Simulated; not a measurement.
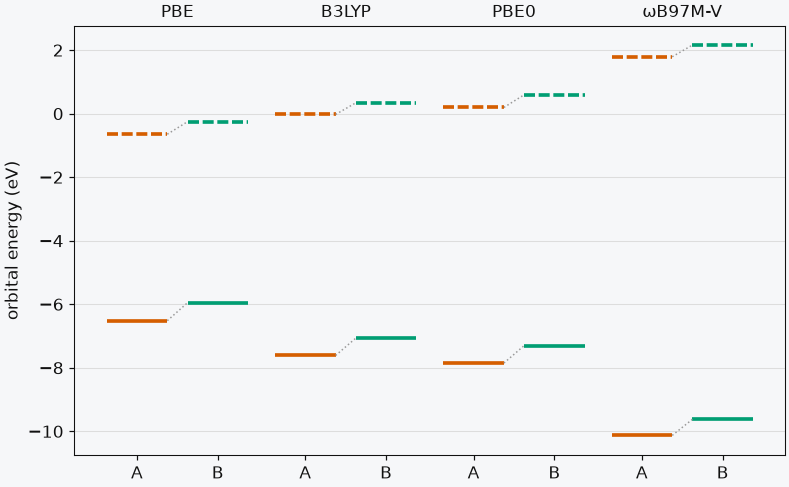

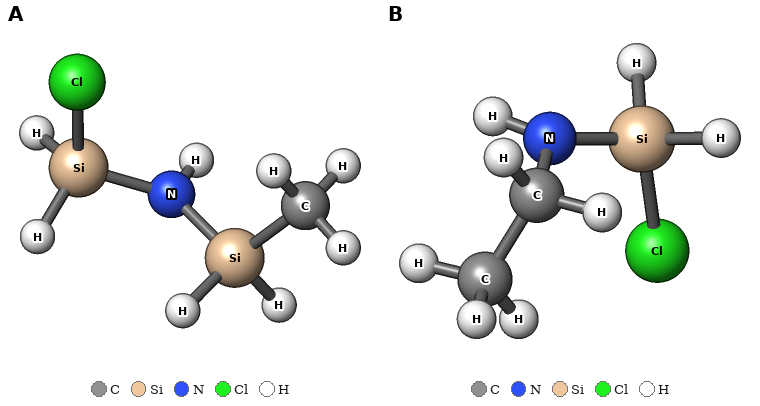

One change: A, CH₈ClNSi₂ (SMILES C[SiH2]N[SiH2]Cl), becomes B, C₂H₈ClNSi (SMILES CCN[SiH2]Cl). CH₅Si (bound through Si) on N is replaced by C₂H₅. HOMO (solid) and LUMO (dashed) computed in def2-TZVPP at PBE0-D4/def2-TZVP geometries, both minima by their frequencies, gas phase. Empty levels above zero depend strongly on the basis.

> What does the change do to HOMO and LUMO?

PBE: the HOMO rises by 0.57 eV, the LUMO rises by 0.39 eV, and the separation goes from 5.87 to 5.70 eV. B3LYP: the HOMO rises by 0.55 eV, the LUMO rises by 0.37 eV, and the separation goes from 7.59 to 7.41 eV. PBE0: the HOMO rises by 0.55 eV, the LUMO rises by 0.40 eV, and the separation goes from 8.05 to 7.90 eV. ωB97M-V: the HOMO rises by 0.51 eV, the LUMO rises by 0.37 eV, and the separation goes from 11.92 to 11.78 eV.

> Do the functionals agree on the effect?

They agree on the direction for both levels; the HOMO shift lies between 0.51 and 0.57 eV and the LUMO shift between 0.37 and 0.40 eV, while the separations themselves differ by up to 6.1 eV between functionals.

Known limits of this run: one conformer of each flexible molecule.
